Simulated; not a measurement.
**Run report: Na2Cl2, single-point calculation**

- system: Na2Cl2
- method: CAM-B3LYP/def2-TZVP, RKS

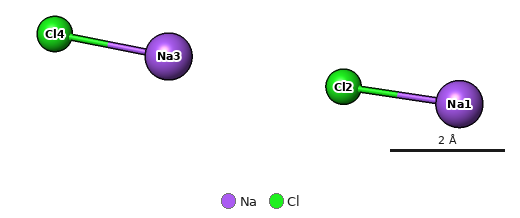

*The input geometry (ball-and-stick view, seen at a tilt; atoms are numbered from 1 in the order of the input). Sticks mark near contacts.*

Input
```yaml
crystal:
  periodic: [false, false, false]
  atoms:
    - {symbol: Na, position_ang: [-3.430310, -0.445640, -0.740960]}
    - {symbol: Cl, position_ang: [-1.199180, -0.120710, -0.258880]}
    - {symbol: Na, position_ang: [2.175390, 0.291590, 0.473820]}
    - {symbol: Cl, position_ang: [4.382840, 0.510710, 0.942590]}
basis:
  gaussian:
    orbitals: def2-TZVP
hamiltonian:
  xc: {name: CAM-B3LYP}
```

Hardware: 1 thread of Intel Xeon @ 2.50GHz (Skylake/Cascade Lake), 189 GiB of memory available, shared host.

Launch command:
```bash
dft run run.yaml --threads 1 --pin off --max-ram 2610MiB --events-out events.jsonl --progress --plain --runs-dir runs
```

The program's output
```
Functional definition: CAM-B3LYP
  name "CAM-B3LYP"
  parameter alpha = 0.19
  parameter beta = 0.46
  parameter omega = 0.33/bohr
  parameter ac = 0.81
  exchange = (1 - alpha - beta)*b88_x + beta*b88_x_sr(omega) + alpha*exact_x + beta*exact_x_lr(omega)
  correlation = (1 - ac)*vwn5_c + ac*lyp_c
1080 factors; their error is unknown
339 factors; integrals over basis functions are off by at most 2.5e-5 eV
mean field evaluation 1: about -33880.5352 eV, gradient 3.1e1 eV
mean field evaluation 2: about -33881.3906 eV, gradient 3.1e1 eV
mean field evaluation 4: about -33883.1148 eV, gradient 2.2e-1 eV
mean field evaluation 8: about -33883.2130 eV, gradient 1.3e-1 eV
mean field -33883.21301753 eV, -1245.1851115275 hartree, gradient 8.0e-5 eV, S^2 0.000000; 0 other end points of the search recorded, 0 dependent functions left out
reference -33883.21318644 eV, -1245.1851177349 hartree; 28, 28 occupied and 110, 110 virtual orbitals, 1080 factors
Total energy: -33883.21318644 eV, -1245.1851177349 hartree
```

Summary

```json
{"quantity": "outcome", "value": "converged"}
{"quantity": "total energy", "value": "−1245.185118 hartree"}
{"quantity": "basis functions", "value": "138"}
{"quantity": "SCF solution under orbital rotations", "value": "stable"}
{"quantity": "wall time", "value": "13 s"}
{"quantity": "peak memory", "value": "0.34 GiB"}
```
